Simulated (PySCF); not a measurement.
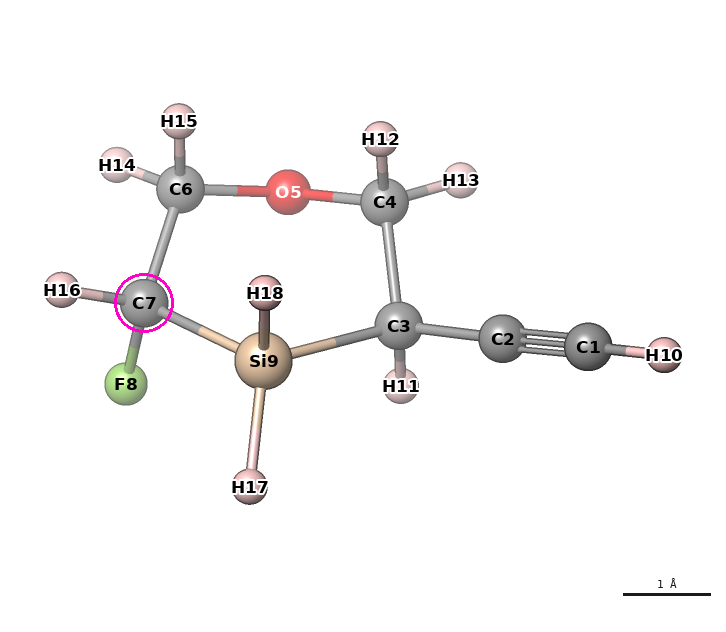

Orthographic view. Depth is shown by fading: the farther an atom, the more it takes the colour of the background. The geometry was computed by an optimisation with PBE0-D3(BJ)/def2-SVP. No frequency run is at hand to confirm it as a minimum.

Q: Which atoms are bonded to the circled atom?

A: The circled atom is C7; it is bonded to C6, F8, Si9, H16.

Q: What is the shortest path along bonds from the circled atom to H11?

A: C7–Si9–C3–H11, 3 bonds; through space the two are 3.20 Å apart.

Q: Of C4 and H12, which is nearer the viewer?

A: H12; the bond to C4 points away from the viewer, so it looks shorter than its 1.11 Å.

Q: Which two atoms are farthest apart in space?

A: H10 and H14, 7.62 Å.

Run time: the PBE0-D3(BJ)/def2-SVP geometry optimisation behind this (18 atoms in its input) took 5 min of wall time on one thread of Arm Neoverse N1, with a peak memory of 0.85 GiB. The host was shared, so the time is rough.
